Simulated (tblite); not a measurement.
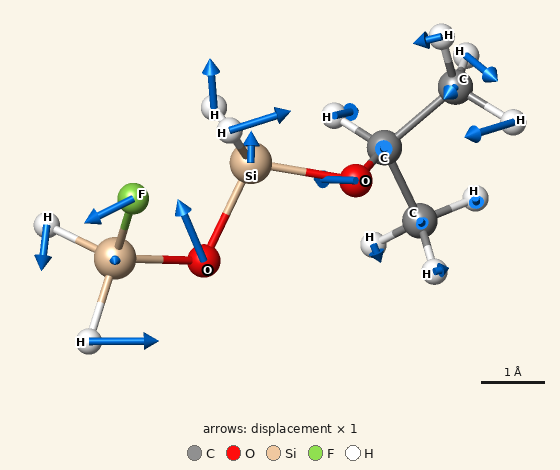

This is a relaxation of C₃H₁₁FO₂Si₂. The starting structure is drawn; blue arrows show the displacements, at their true length. The two geometries are superimposed by the best rigid fit.

Style: ball-and-stick. Shown at a tilt.

Theory: tblite 0.8.0, GFN2-xTB geometry optimisation, gas phase. 

What did the optimiser do to the structure, and how much energy did it gain?

Answer. The largest moves after the best rigid fit, 1.13 Å, are those of O and H atoms. Largest moves by element: O 1.13 Å, H 1.12 Å, F 0.89 Å, Si 0.51 Å, C 0.39 Å. Some distances before and after: Si–Si 2.754 → 3.180 Å, O–Si 1.736 → 1.616 Å, O–Si 1.703 → 1.598 Å, F–Si 1.683 → 1.607 Å. Bond angles that change, for instance: Si–O–Si 106.4° → 163.3°, C–O–Si 111.9° → 131.5°, H–Si–H 107.7° → 118.7°. Among other motions, groups turn about O–Si by about 75°, C–O by about 70°, O–Si by about 60°. Over 138 geometry steps the energy falls by 1.677 eV.

The GFN2-xTB geometry optimisation behind this (19 atoms in its input) took 1.2 s of wall time on one thread of Arm Neoverse V1, with a peak memory of 0.18 GiB. The host was shared, so the time is rough.
